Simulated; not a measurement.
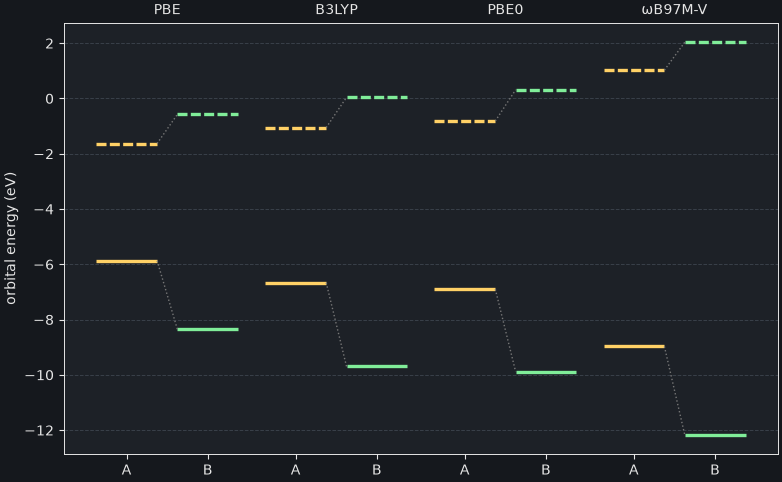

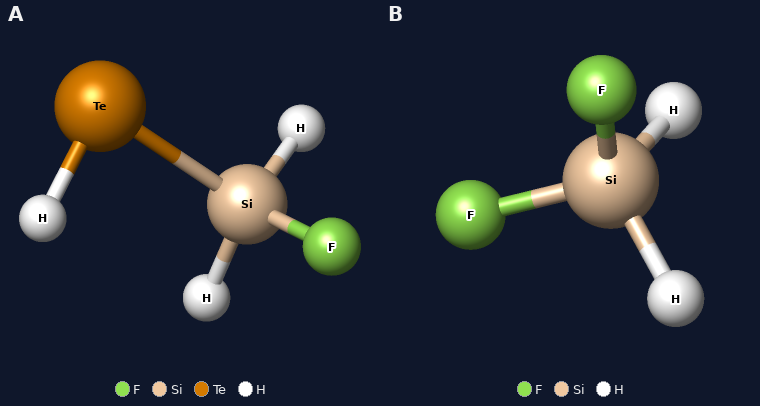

One change: A, SiH₃TeF (SMILES F[SiH2][TeH]), becomes B, SiH₂F₂ (SMILES F[SiH2]F). TeH on Si is replaced by F. HOMO (solid) and LUMO (dashed) computed in def2-TZVPP at PBE0-D4/def2-TZVP geometries, both minima by their frequencies, gas phase. Empty levels above zero depend strongly on the basis.

> What does the change do to HOMO and LUMO?

PBE: the HOMO falls by 2.49 eV, the LUMO rises by 1.06 eV, and the separation goes from 4.24 to 7.78 eV. B3LYP: the HOMO falls by 3.03 eV, the LUMO rises by 1.09 eV, and the separation goes from 5.61 to 9.73 eV. PBE0: the HOMO falls by 2.98 eV, the LUMO rises by 1.13 eV, and the separation goes from 6.08 to 10.19 eV. ωB97M-V: the HOMO falls by 3.19 eV, the LUMO rises by 1.01 eV, and the separation goes from 10.00 to 14.19 eV.

> Do the functionals agree on the effect?

They agree on the direction for both levels; the HOMO shift lies between −3.19 and −2.49 eV and the LUMO shift between 1.01 and 1.13 eV, while the separations themselves differ by up to 6.4 eV between functionals.

Caveats: core potentials past krypton; spin-orbit coupling is left out, and with Te it can shift these values.
